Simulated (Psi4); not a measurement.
# Single-point calculation of Si3H7

System: Si3H7, multiplicity 2.
Method: M06-2X/def2-SVP, UKS (Psi4 1.11).

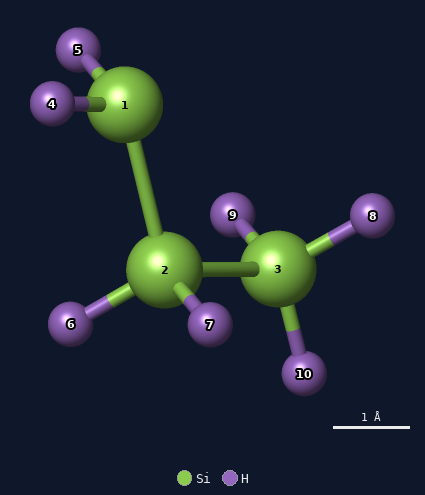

Fig. 1: The structure (ball-and-stick view, seen at a tilt; atoms are numbered from 1 in the order of the input).

**The input (run.py)**
```python
import psi4

psi4.set_memory('1600 MB')
psi4.set_num_threads(1)
psi4.core.set_output_file('h7si3.out', False)

with open('h7si3.xyz') as f:
    atoms = ''.join(f.readlines()[2:])
molecule = psi4.geometry('0 2\n' + atoms + 'symmetry c1')

options = {'reference': 'uks'}
psi4.set_options(options)

energy_value = psi4.energy("m06-2x/def2-SVP")
print('E =', round(energy_value, 9))
for k, v in sorted(psi4.core.scalar_variables().items()):
    print(f'{k:45s} {v:18.10f}')
```

**File h7si3.xyz**
```
10
H7Si3
Si    -1.292570     1.366730    -0.525270
Si    -0.462570    -0.807300    -0.296320
Si     1.631930    -0.774400     0.742750
H     -2.625850     1.367720    -1.185120
H     -0.354030     2.180440    -1.344070
H     -0.343400    -1.440160    -1.640160
H     -1.410380    -1.620800     0.516390
H      1.515950    -0.154940     2.090430
H      2.583820     0.031780    -0.068050
H      2.179610    -2.149160     0.894770
```

Run as:
```bash
python run.py
```

**Log**
```
=> Loading Basis Set <=

    Name: DEF2-SVP
    Role: ORBITAL
    Keyword: BASIS

         ---------------------------------------------------------
                                   SCF
                              UKS Reference
                        1 Threads,   1525 MiB Core
         ---------------------------------------------------------

  ==> Geometry <==

    Molecular point group: c1
    Full point group: C1

    Geometry (in Angstrom), charge = 0, multiplicity = 2:

       Center              X                  Y                   Z               Mass
    ------------   -----------------  -----------------  -----------------  -----------------
         SI          -1.271806024740     1.452603944862    -0.492877290734    27.976926534650
         SI          -0.441806024740    -0.721426055138    -0.263927290734    27.976926534650
         SI           1.652693975260    -0.688526055138     0.775142709266    27.976926534650
         H           -2.605086024740     1.453593944862    -1.152727290734     1.007825032230
         H           -0.333266024740     2.266313944862    -1.311677290734     1.007825032230
         H           -0.322636024740    -1.354286055138    -1.607767290734     1.007825032230
         H           -1.389616024740    -1.534926055138     0.548782709266     1.007825032230
         H            1.536713975260    -0.069066055138     2.122822709266     1.007825032230
         H            2.604583975260     0.117653944862    -0.035657290734     1.007825032230
         H            2.200373975260    -2.063286055138     0.927162709266     1.007825032230

  Running in c1 symmetry.

  Rotational constants: A =      0.32240  B =      0.06886  C =      0.05964 [cm^-1]
  Rotational constants: A =   9665.24365  B =   2064.34582  C =   1788.08659 [MHz]
  Nuclear repulsion =  182.950111205491538

  Charge       = 0
  Multiplicity = 2
  Electrons    = 49
  Nalpha       = 25
  Nbeta        = 24

  ==> Algorithm <==

  SCF Algorithm Type is DF.
  DIIS enabled.
  MOM disabled.
  Fractional occupation disabled.
  Guess Type is SAD.
  Energy threshold   = 1.00e-06
  Density threshold  = 1.00e-06
  Integral threshold = 1.00e-12

  ==> Primary Basis <==

  Basis Set: DEF2-SVP
    Blend: DEF2-SVP
    Number of shells: 45
    Number of basis functions: 89
    Number of Cartesian functions: 92
    Spherical Harmonics?: true
    Max angular momentum: 2

  ==> DFT Potential <==

   => LibXC <=

    Version 7.1.2

   => Composite Functional: M06-2X <=

    Deriv               =              1
    GGA                 =           TRUE
    Meta                =           TRUE

    Exchange Hybrid     =           TRUE
    MP2 Hybrid          =          FALSE

   => Exchange Functionals <=

    1.0000   XC_HYB_MGGA_X_M06_2X

   => Exact (HF) Exchange <=

    0.5400               HF

   => Correlation Functionals <=

    1.0000   XC_MGGA_C_M06_2X

   => LibXC Density Thresholds  <==

    XC_MGGA_C_M06_2X:  1.00E-12
    XC_HYB_MGGA_X_M06_2X:  1.00E-15

   => Molecular Quadrature <=

    Radial Scheme          =       TREUTLER
    Pruning Scheme         =           NONE
    Nuclear Scheme         =       TREUTLER

    Blocking Scheme        =         OCTREE
    BS radius alpha        =              1
    Pruning alpha          =              1
    Radial Points          =             75
    Spherical Points       =            302
    Total Points           =         215424
    Total Blocks           =           1645
    Max Points             =            256
    Max Functions          =             87
    Weights Tolerance      =       1.00E-15

   => Loading Basis Set <=

    Name: (DEF2-SVP AUX)
    Role: JKFIT
    Keyword: DF_BASIS_SCF

  ==> Integral Setup <==

  DFHelper Memory: AOs need 0.032 GiB; user supplied 0.119 GiB.
  SCF_SUBTYPE=INCORE selected. In-core MEM_DF algorithm will be used.
  Using in-core AOs.

  ==> MemDFJK: Density-Fitted J/K Matrices <==

    J tasked:                   Yes
    K tasked:                   Yes
    wK tasked:                   No
    Memory [MiB]:               122
    Algorithm:                 Core
    Schwarz Cutoff:           1E-12
    Mask sparsity (%):       4.6206
    Fitting Condition:        1E-10

   => Auxiliary Basis Set <=

  Basis Set: (DEF2-SVP AUX)
    Blend: DEF2-UNIVERSAL-JKFIT
    Number of shells: 156
    Number of basis functions: 510
    Number of Cartesian functions: 605
    Spherical Harmonics?: true
    Max angular momentum: 4

  Cached 100.0% of DFT collocation blocks in 0.998 [GiB].

  Minimum eigenvalue in the overlap matrix is 4.1590382592E-03.
  Reciprocal condition number of the overlap matrix is 9.0172432632E-04.
    Using symmetric orthogonalization.

  ==> Pre-Iterations <==

  SCF Guess: Superposition of Atomic Densities via on-the-fly atomic UHF (no occupation information).

   -------------------------
    Irrep   Nso     Nmo
   -------------------------
     A         89      89
   -------------------------
    Total      89      89
   -------------------------

  ==> Iterations <==

                           Total Energy        Delta E     RMS |[F,P]|

   @DF-UKS iter SAD:  -871.68021757795304   -8.71680e+02   0.00000e+00
   @DF-UKS iter   1:  -872.24287841328533   -5.62661e-01   2.17374e-03 ADIIS/DIIS
   @DF-UKS iter   2:  -872.27074859949948   -2.78702e-02   1.01159e-03 ADIIS/DIIS
   @DF-UKS iter   3:  -872.27701314105298   -6.26454e-03   1.81412e-04 ADIIS/DIIS
   @DF-UKS iter   4:  -872.27732573257424   -3.12592e-04   5.98847e-05 DIIS
   @DF-UKS iter   5:  -872.27736074627205   -3.50137e-05   1.19280e-05 DIIS
   @DF-UKS iter   6:  -872.27736278917041   -2.04290e-06   3.72285e-06 DIIS
   @DF-UKS iter   7:  -872.27736299487856   -2.05708e-07   1.34894e-06 DIIS
   @DF-UKS iter   8:  -872.27736302268602   -2.78075e-08   3.70236e-07 DIIS
  Energy and wave function converged.

  ==> Post-Iterations <==

   Electrons on quadrature grid:
      Nalpha   =   24.9999815149 ; deviation = -1.849e-05
      Nbeta    =   23.9999859559 ; deviation = -1.404e-05
      Ntotal   =   48.9999674708 ; deviation = -3.253e-05

   @Spin Contamination Metric:   3.072805966E-03
   @S^2 Expected:                7.500000000E-01
   @S^2 Observed:                7.530728060E-01
   @S   Expected:                5.000000000E-01
   @S   Observed:                5.000000000E-01

    Orbital Energies [Eh]
    ---------------------

    Alpha Occupied:

       1A    -67.017991     2A    -67.008033     3A    -67.007199
       4A     -5.561278     5A     -5.552582     6A     -5.552349
       7A     -3.878145     8A     -3.871324     9A     -3.871158
      10A     -3.864679    11A     -3.864333    12A     -3.864310
      13A     -3.864276    14A     -3.863854    15A     -3.863684
      16A     -0.654814    17A     -0.604180    18A     -0.552150
      19A     -0.429644    20A     -0.419767    21A     -0.409840
      22A     -0.398160    23A     -0.367744    24A     -0.336239
      25A     -0.265191

    Alpha Virtual:

      26A      0.027591    27A      0.046104    28A      0.057267
      29A      0.062403    30A      0.080600    31A      0.103488
      32A      0.120546    33A      0.126976    34A      0.139790
      35A      0.206492    36A      0.268274    37A      0.283460
      38A      0.313343    39A      0.324694    40A      0.356177
      41A      0.366506    42A      0.369398    43A      0.388328
      44A      0.393002    45A      0.406246    46A      0.412531
      47A      0.475309    48A      0.492395    49A      0.530047
      50A      0.536287    51A      0.556003    52A      0.564843
      53A      0.569656    54A      0.588699    55A      0.592342
      56A      0.621615    57A      0.636285    58A      0.644170
      59A      0.676496    60A      0.709446    61A      0.739606
      62A      0.821057    63A      0.950309    64A      0.977465
      65A      0.983686    66A      1.005897    67A      1.019203
      68A      1.049174    69A      1.432542    70A      1.489673
      71A      1.505498    72A      1.545569    73A      1.550004
      74A      1.590833    75A      1.608986    76A      1.636115
      77A      1.662742    78A      1.702730    79A      1.736416
      80A      1.749171    81A      1.764090    82A      1.767124
      83A      1.974445    84A      2.005146    85A      2.035224
      86A      2.129701    87A      2.158978    88A      2.177335
      89A      2.204205

    Beta Occupied:

       1A    -67.013109     2A    -67.008048     3A    -67.007046
       4A     -5.557956     5A     -5.552590     6A     -5.552246
       7A     -3.869419     8A     -3.869236     9A     -3.865781
      10A     -3.864703    11A     -3.864309    12A     -3.864281
      13A     -3.864009    14A     -3.863790    15A     -3.863684
      16A     -0.648969    17A     -0.591534    18A     -0.540659
      19A     -0.426409    20A     -0.416979    21A     -0.407004
      22A     -0.395633    23A     -0.362341    24A     -0.331979

    Beta Virtual:

      25A     -0.086328    26A      0.033344    27A      0.049335
      28A      0.062825    29A      0.067518    30A      0.090507
      31A      0.104039    32A      0.123184    33A      0.128601
      34A      0.146162    35A      0.192424    36A      0.265538
      37A      0.288313    38A      0.313135    39A      0.327910
      40A      0.356758    41A      0.368124    42A      0.373871
      43A      0.390229    44A      0.402769    45A      0.407409
      46A      0.422836    47A      0.484210    48A      0.496468
      49A      0.537954    50A      0.542482    51A      0.560726
      52A      0.571400    53A      0.572594    54A      0.592717
      55A      0.599393    56A      0.625017    57A      0.640274
      58A      0.647318    59A      0.688655    60A      0.713843
      61A      0.751212    62A      0.833972    63A      0.956142
      64A      0.983636    65A      0.993495    66A      1.007582
      67A      1.035899    68A      1.050244    69A      1.432520
      70A      1.498364    71A      1.506868    72A      1.546670
      73A      1.550476    74A      1.600355    75A      1.617037
      76A      1.643291    77A      1.664670    78A      1.702894
      79A      1.745594    80A      1.749916    81A      1.764223
      82A      1.767833    83A      1.975587    84A      2.020029
      85A      2.040968    86A      2.135043    87A      2.171759
      88A      2.184730    89A      2.207447

    Final Occupation by Irrep:
              A
    DOCC [    24 ]
    SOCC [     1 ]
    NA   [    25 ]
    NB   [    24 ]

  @DF-UKS Final Energy:  -872.27736302268602

   => Energetics <=

    Nuclear Repulsion Energy =            182.9501112054915382
    One-Electron Energy =               -1571.8160671433488460
    Two-Electron Energy =                 547.5369579460931391
    DFT Exchange-Correlation Energy =     -30.9483650309219094
    Empirical Dispersion Energy =           0.0000000000000000
    VV10 Nonlocal Energy =                  0.0000000000000000
    Total Energy =                       -872.2773630226860178

  UHF NO Occupations:
  HONO-2 :   23  A 1.9997157
  HONO-1 :   24  A 1.9990758
  HONO-0 :   25  A 1.0000000
  LUNO+0 :   26  A 0.0009242
  LUNO+1 :   27  A 0.0002843
  LUNO+2 :   28  A 0.0002508
  LUNO+3 :   29  A 0.0000627

Computation Completed

Properties will be evaluated at   0.000000,   0.000000,   0.000000 [a0]

Properties computed using the SCF density matrix

 Multipole Moments:

 ------------------------------------------------------------------------------------
     Multipole            Electronic (a.u.)      Nuclear  (a.u.)        Total (a.u.)
 ------------------------------------------------------------------------------------

 L = 1.  Multiply by 2.5417464519 to convert [e a0] to [Debye]
 Dipole X            :         -1.6108092            1.5839964           -0.0268128
 Dipole Y            :          1.1233322           -1.1090362            0.0142960
 Dipole Z            :          0.5229480           -0.4768294            0.0461186
 Magnitude           :                                                    0.0552288

 ------------------------------------------------------------------------------------

	total time  =         17 seconds =       0.28 minutes
```

**Standard output**
```
E = -872.277363023
CURRENT ENERGY                                   -872.2773630227
CURRENT REFERENCE ENERGY                         -872.2773630227
DD SOLVATION ENERGY                                 0.0000000000
DFT FUNCTIONAL TOTAL ENERGY                      -872.2773630227
DFT TOTAL ENERGY                                 -872.2773630227
DFT VV10 ENERGY                                     0.0000000000
DFT XC ENERGY                                     -30.9483650309
GRID ELECTRONS ALPHA                               24.9999815149
GRID ELECTRONS BETA                                23.9999859559
GRID ELECTRONS TOTAL                               48.9999674708
NUCLEAR REPULSION ENERGY                          182.9501112055
ONE-ELECTRON ENERGY                             -1571.8160671433
PCM POLARIZATION ENERGY                             0.0000000000
PE ENERGY                                           0.0000000000
SCF ITERATION ENERGY                             -872.2773630227
SCF ITERATIONS                                      8.0000000000
SCF TOTAL ENERGY                                 -872.2773630227
TWO-ELECTRON ENERGY                               547.5369579461
XC GRID RADIAL POINTS                              75.0000000000
XC GRID SPHERICAL POINTS                          302.0000000000
XC GRID TOTAL POINTS                           215424.0000000000
```

**Key numbers**

- outcome: converged
- total energy: −872.277363 hartree
- basis functions: 89
- ⟨S²⟩: 0.753
- dipole moment: 0.14 D
- hardware: 1 thread of Intel Xeon @ 2.50GHz (Skylake/Cascade Lake), 160 GiB of memory available, shared host
- wall time: 18 s
- peak memory: 1.3 GiB
